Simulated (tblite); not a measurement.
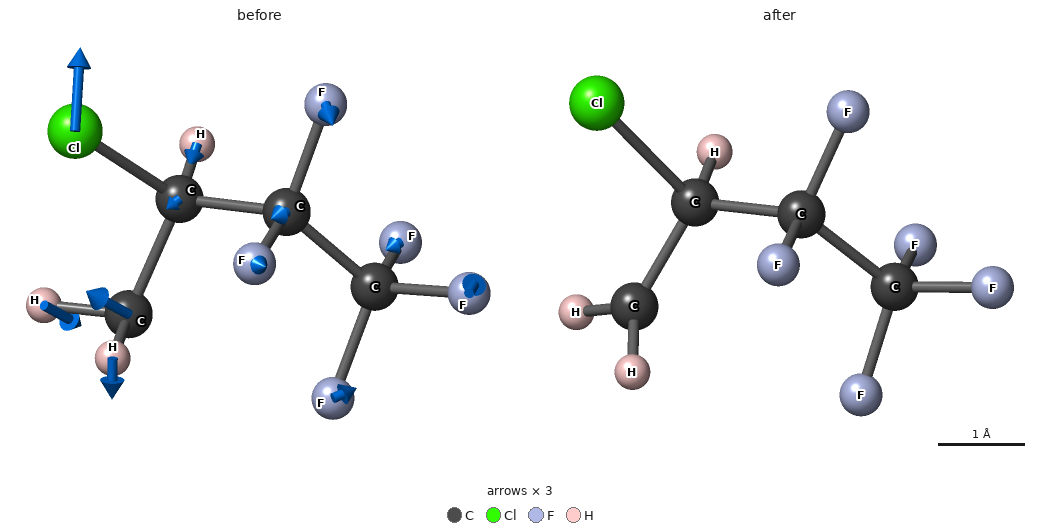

The structure of C4H3ClF5 (multiplicity 2) before (left) and after (right) a relaxation, at one scale. The blue arrows give the displacements, 3 times their true length.

A ball-and-stick model, seen from a free direction.

Computed with tblite, GFN2-xTB geometry optimisation, gas phase. 

### What changed between the two?

After 50 geometry steps the energy has fallen by 86.9 kJ/mol. The Cl atom moves most after the best rigid fit: 0.33 Å. By element the largest moves are Cl 0.33 Å, H 0.25 Å, C 0.25 Å, F 0.16 Å. Some distances before and after: C–Cl 1.792 → 1.909 Å, C–C 1.524 → 1.430 Å, C–F 1.398 → 1.334 Å, C–C 1.505 → 1.559 Å. Among the angles between lasting bonds that change: C–C–H 104.8° → 120.2°, H–C–H 105.8° → 118.9°, C–C–H 112.1° → 119.6°. The run took 0.27 s on 1 thread of Arm Neoverse V2, with other jobs on the host.
